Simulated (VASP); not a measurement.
Single-point calculation, with input and output: Si (part 1 of 2)

- system: Si (disordered cell, 24 atoms in the cell)
- method: Kohn-Sham DFT of a periodic cell, PBE, VASP PAW PBE potentials, recommended, no spin polarisation (VASP 6.6.1)

It belongs to a series of runs on one base structure; here: Langevin dynamics at 1000 K from the last frame before.

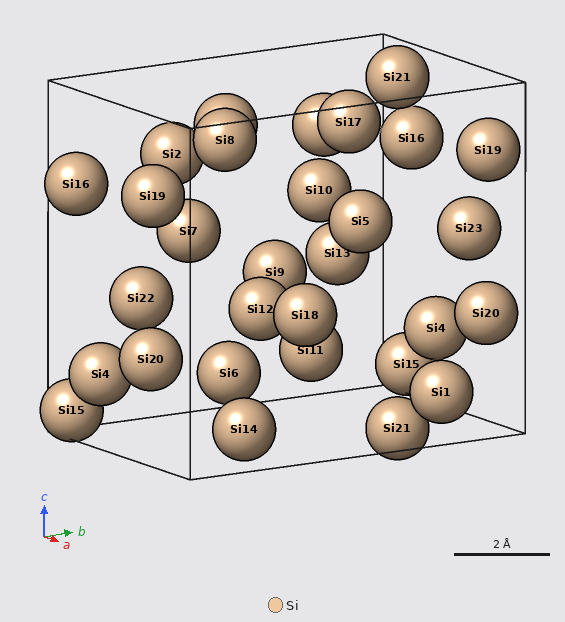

The input geometry (spheres-only view of the cell of the calculation, seen slightly off an axis; atoms are numbered from 1 in the order of the input).

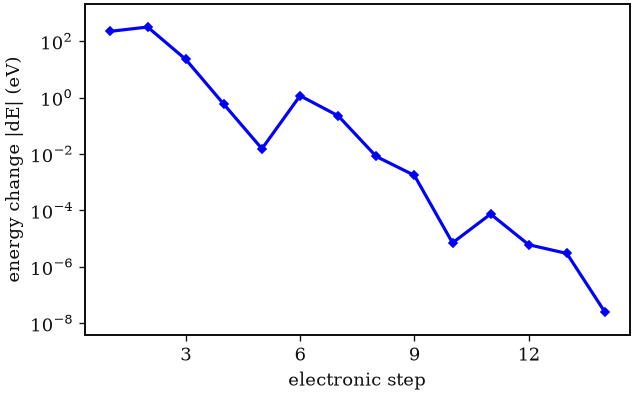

Convergence of the self-consistent field: energy change |dE| against the electronic step. It takes 14 electronic steps. The density is held fixed in the first few steps, and dE rises again when its update begins.

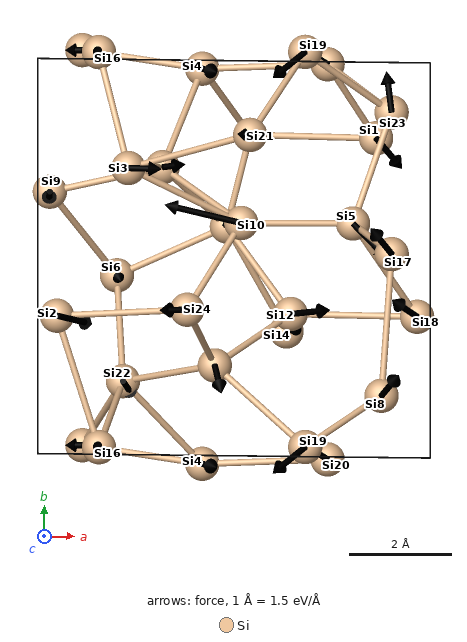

Forces on the atoms as black arrows (ball-and-stick view of the cell of the calculation, along the c axis; atoms are numbered from 1 in the order of the input). The largest act on Si10 (2.36 eV/Å); Si2 (1.83 eV/Å); Si19 (1.51 eV/Å); Si5 (1.46 eV/Å), among others. 

The input that produced these results follows, with the program's output.

INCAR:
```
  PREC = Accurate
  ENCUT = 520
  EDIFF = 1E-7
  ISMEAR = -1
  SIGMA = 0.0862
  LREAL = Auto
  LASPH = T
  NELM = 100
  ALGO = Normal
  ISIF = 2
  LWAVE = F
  LCHARG = F
  GGA = PE
  ISYM = 0
  NBANDS = 66
```

KPOINTS:
```
Automatic mesh
0
Gamma
  1 1 1
  0.25 0.25 0.25
```

POSCAR:
```
Si
1.0
    7.7190500000     -0.0443600000      0.0013740000
   -0.0443600000      7.7822710000      0.2647900000
    0.0013740000      0.2647900000      7.5276290000
Si
24
Direct
    0.8621763806      0.8077928515      0.1252549641
    0.0492810635      0.3494495455      0.7515202387
    0.2311173044      0.7252250971      0.8100121687
    0.4195266685      0.9788048517      0.2237644594
    0.8034361337      0.5914189770      0.6307552149
    0.2022489451      0.4533911283      0.1351604434
    0.4513720851      0.2281141764      0.6036765975
    0.8759680390      0.1562410864      0.9306864542
    0.0312667590      0.6630892274      0.3718793319
    0.5187177338      0.5893581427      0.6803524907
    0.4821968602      0.5800844919      0.2226161636
    0.6447569329      0.3605470475      0.3907307137
    0.3183735463      0.7283906158      0.4556663198
    0.6340250006      0.3162902444      0.0516407432
    0.1141478515      0.0222926267      0.0734557051
    0.1563253441      0.0177543125      0.7244787229
    0.9020482396      0.5150941486      0.9389463543
   -0.0332280534      0.3571524532      0.4179682948
    0.6817302812      0.0242620241      0.7613803711
    0.7386746976     -0.0064156702      0.3082068559
    0.5414175650      0.8126025828      0.9765616842
    0.2174910673      0.1857348071      0.3848419533
    0.9018100451      0.8738497928      0.5874443635
    0.3809777897      0.3683314910      0.8766935832
```

Run as:
```bash
cat potpaw_PBE.64/Si/POTCAR > POTCAR
mpirun -np 1 vasp_std > vasp.out
```

OSZICAR:
```
N       E                     dE             d eps       ncg     rms          rms(c)
DAV:   1     0.222534553810E+03    0.22253E+03   -0.37037E+04   132   0.122E+03
DAV:   2    -0.966964244292E+02   -0.31923E+03   -0.30283E+03   158   0.168E+02
DAV:   3    -0.119446861890E+03   -0.22750E+02   -0.21506E+02   168   0.381E+01
DAV:   4    -0.120029162156E+03   -0.58230E+00   -0.57595E+00   168   0.710E+00
DAV:   5    -0.120044569921E+03   -0.15408E-01   -0.15360E-01   168   0.118E+00    0.134E+01
DAV:   6    -0.118876677964E+03    0.11679E+01   -0.18260E+00   168   0.413E+00    0.774E+00
DAV:   7    -0.118649779581E+03    0.22690E+00   -0.12223E+00   160   0.286E+00    0.203E+00
DAV:   8    -0.118641592947E+03    0.81866E-02   -0.11813E-01   160   0.104E+00    0.758E-01
DAV:   9    -0.118639840736E+03    0.17522E-02   -0.11306E-02   160   0.327E-01    0.352E-01
DAV:  10    -0.118639847828E+03   -0.70919E-05   -0.26080E-03   160   0.144E-01    0.141E-01
DAV:  11    -0.118639922324E+03   -0.74496E-04   -0.29159E-04   160   0.544E-02    0.477E-02
DAV:  12    -0.118639928412E+03   -0.60877E-05   -0.38451E-05   168   0.195E-02    0.211E-02
DAV:  13    -0.118639931401E+03   -0.29896E-05   -0.91906E-06   152   0.900E-03    0.426E-03
DAV:  14    -0.118639931376E+03    0.24832E-07   -0.90150E-07   160   0.300E-03
   1 F= -.11863993E+03 E0= -.11855561E+03  d E =-.168651E+00
```

Parts of OUTCAR:
```
PREC = Accurate
   ENCUT = 520
   EDIFF = 1E-7
   ISMEAR = -1
   LREAL = Auto
   LASPH = T
   NELM = 100
   ISIF = 2
   GGA = PE
   ISYM = 0

 ion  position               nearest neighbor table
   1  0.862  0.808  0.125-  20 2.28   9 2.48  15 2.56  21 2.72  17 2.78   8 2.99
   2  0.049  0.349  0.752-  17 2.29   8 2.36  18 2.59  24 2.73  16 2.74   5 2.80
   3  0.231  0.725  0.810-  16 2.40  10 2.68  13 2.75  21 2.80  24 3.03  17 3.12   6 3.13
   4  0.420  0.979  0.224-  21 2.53  20 2.55  22 2.61  15 2.63  13 2.64  11 3.15
   5  0.803  0.591  0.631-  10 2.23  23 2.32  17 2.48   9 2.65   2 2.80  18 2.82  12 2.90
   6  0.202  0.453  0.135-  11 2.47  24 2.52  22 2.71  17 2.78   9 2.84  18 2.85   3 3.13
   7  0.451  0.228  0.604-  12 2.37  24 2.46  22 2.48  19 2.63  16 2.90  10 2.95
   8  0.876  0.156  0.931-  19 2.25  15 2.35   2 2.36  14 2.47  17 2.80  16 2.92   1 2.99
   9  0.031  0.663  0.372-  13 2.36  18 2.43   1 2.48  23 2.59   5 2.65   6 2.84
  10  0.519  0.589  0.680-   5 2.23  24 2.43  13 2.49   3 2.68  21 2.93   7 2.95  12 3.08
  11  0.482  0.580  0.223-  12 2.42   6 2.47  13 2.52  21 2.54  14 2.77   4 3.15
  12  0.645  0.361  0.391-   7 2.37  11 2.42  18 2.49  14 2.60   5 2.90  20 3.06  10 3.08
  13  0.318  0.728  0.456-   9 2.36  10 2.49  11 2.52   4 2.64   3 2.75
  14  0.634  0.316  0.052-  24 2.38   8 2.47  12 2.60  17 2.67  11 2.77
  15  0.114  0.022  0.073-   8 2.35   1 2.56   4 2.63  16 2.65  22 2.85
  16  0.156  0.018  0.724-   3 2.40  23 2.51  15 2.65   2 2.74  22 2.83   7 2.90   8 2.92
  17  0.902  0.515  0.939-   2 2.29   5 2.48  14 2.67   6 2.78   1 2.78   8 2.80   3 3.12
  18  0.967  0.357  0.418-  22 2.39   9 2.43  12 2.49   2 2.59   5 2.82   6 2.85
  19  0.682  0.024  0.761-   8 2.25  21 2.47  23 2.50   7 2.63
  20  0.739  0.994  0.308-   1 2.28   4 2.55  23 2.58  12 3.06
  21  0.541  0.813  0.977-  19 2.47   4 2.53  11 2.54   1 2.72   3 2.80  10 2.93
  22  0.217  0.186  0.385-  18 2.39   7 2.48   4 2.61   6 2.71  16 2.83  15 2.85
  23  0.902  0.874  0.587-   5 2.32  19 2.50  16 2.51  20 2.58   9 2.59
  24  0.381  0.368  0.877-  14 2.38  10 2.43   7 2.46   6 2.52   2 2.73   3 3.03

IMPORTANT INFORMATION: All symmetrisations will be switched off!
NOSYMM: (Re-)initialisation of all symmetry stuff for point group C_1.

----------------------------------------------------------------------------------------

                                     Primitive cell

  volume of cell :     451.6417

  direct lattice vectors                    reciprocal lattice vectors
     7.719050000 -0.044360000  0.001374000     0.129553883  0.000740165 -0.000049683
    -0.044360000  7.782271000  0.264790000     0.000740165  0.128655400 -0.004525685
     0.001374000  0.264790000  7.527629000    -0.000049683 -0.004525685  0.133003157

  length of vectors
     7.719177586  7.786900762  7.532284779     0.129556007  0.128737103  0.133080142

  position of ions in fractional coordinates (direct lattice)
     0.862176381  0.807792851  0.125254964
     0.049281063  0.349449546  0.751520239
     0.231117304  0.725225097  0.810012169
     0.419526668  0.978804852  0.223764459
     0.803436134  0.591418977  0.630755215
     0.202248945  0.453391128  0.135160443
     0.451372085  0.228114176  0.603676597
     0.875968039  0.156241086  0.930686454
     0.031266759  0.663089227  0.371879332
     0.518717734  0.589358143  0.680352491
     0.482196860  0.580084492  0.222616164
     0.644756933  0.360547047  0.390730714
     0.318373546  0.728390616  0.455666320
     0.634025001  0.316290244  0.051640743
     0.114147852  0.022292627  0.073455705
     0.156325344  0.017754313  0.724478723
     0.902048240  0.515094149  0.938946354
     0.966771947  0.357152453  0.417968295
     0.681730281  0.024262024  0.761380371
     0.738674698  0.993584330  0.308206856
     0.541417565  0.812602583  0.976561684
     0.217491067  0.185734807  0.384841953
     0.901810045  0.873849793  0.587444363
     0.380977790  0.368331491  0.876693583

  ion indices of the primitive-cell ions
   primitive index   ion index
                 1           1
                 2           2
                 3           3
                 4           4
                 5           5
                 6           6
                 7           7
                 8           8
                 9           9
                10          10
                11          11
                12          12
                13          13
                14          14
                15          15
                16          16
                17          17
                18          18
                19          19
                20          20
                21          21
                22          22
                23          23
                24          24

----------------------------------------------------------------------------------------

 KPOINTS: Automatic mesh

Automatic generation of k-mesh.
 Grid dimensions read from file:
 generate k-points for:    1    1    1

 Generating k-lattice:

  Cartesian coordinates                     Fractional coordinates (reciprocal lattice)
     0.129553883  0.000740165 -0.000049683     1.000000000 -0.000000000  0.000000000
     0.000740165  0.128655400 -0.004525685     0.000000000  1.000000000  0.000000000
    -0.000049683 -0.004525685  0.133003157    -0.000000000 -0.000000000  1.000000000

  Length of vectors
     0.129556007  0.128737103  0.133080142

  Shift w.r.t. Gamma in fractional coordinates (k-lattice)
     0.250000000  0.250000000  0.250000000

 Subroutine IBZKPT returns following result:
 ===========================================

 Found      1 irreducible k-points:

 Following reciprocal coordinates:
            Coordinates               Weight
  0.250000  0.250000  0.250000      2.000000
```

Time and hardware: the PBE single point behind this (24 atoms in its input) took 68 s (wall time) on one MPI rank of Intel Xeon Platinum 8488C (Sapphire Rapids). The host was shared with other jobs.
